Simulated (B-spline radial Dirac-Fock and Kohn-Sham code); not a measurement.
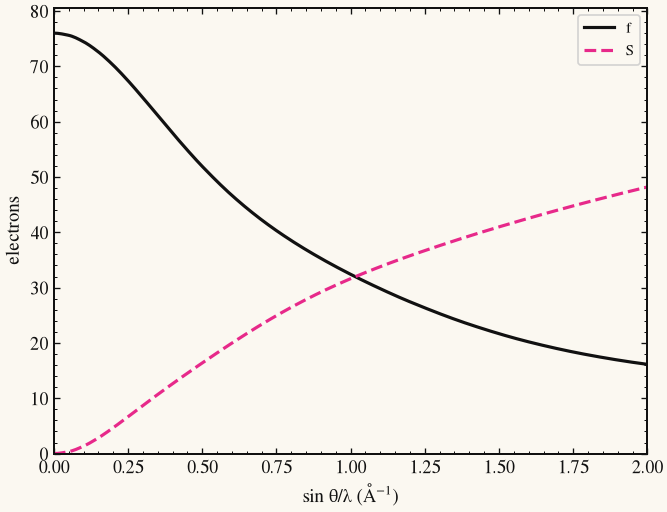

**Figure.** The X-ray form factor f and the incoherent scattering function S against sin θ/λ. Species: Rn¹⁰⁺ in the configuration [Xe] 4f14 5d8. The calculation used the spherical Dirac–Fock density (average of configuration), S by Waller and Hartree (a radial B-spline solver).

Summarise the result.

f starts at 76, the number of electrons, falls to half near sin θ/λ = 0.82 Å⁻¹, and is 51.9 at sin θ/λ = 0.50 Å⁻¹ and 32.4 at sin θ/λ = 1.00 Å⁻¹. S rises from 0 to 16.4 at sin θ/λ = 0.50 Å⁻¹ and tends to 76. The initial fall is set by Σ⟨r²⟩ = 21.6 bohr².
